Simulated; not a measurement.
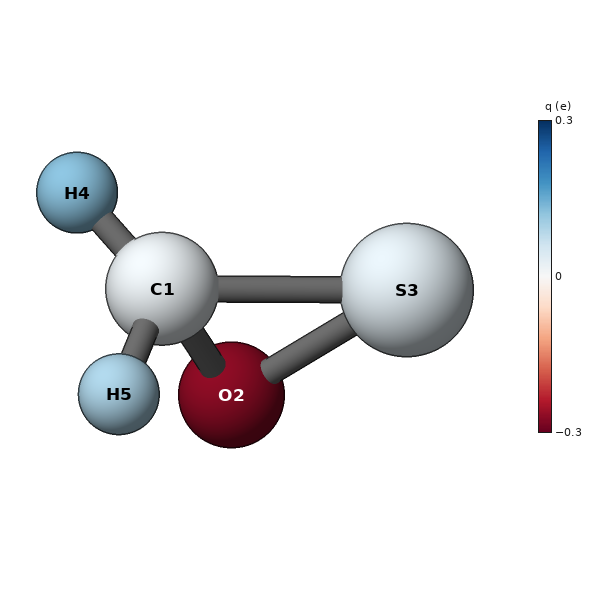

Atoms are coloured by their Mulliken charges. Geometry: atoms displaced at random (about 0.09 Å) from a stationary point of PBE0-D4. Level of theory: RKS r2SCAN-D4/def2-TZVPP.

Which atom carries the highest charge (most positive or least negative)?

H4 (0.12 e).

And the lowest?

O2 (−0.27 e).

List the Mulliken charges.

```
atom  value (e)
  C1       0.02
  O2      −0.27
  S3       0.03
  H4       0.12
  H5       0.09
```

Mulliken values depend strongly on the basis set and can even reverse the polarity of a bond.

Run time: the r2SCAN-D4/def2-TZVPP run behind this (5 atoms in its input) took 2.2 s of wall time on 2 threads (processor not recorded). The program was a development build.
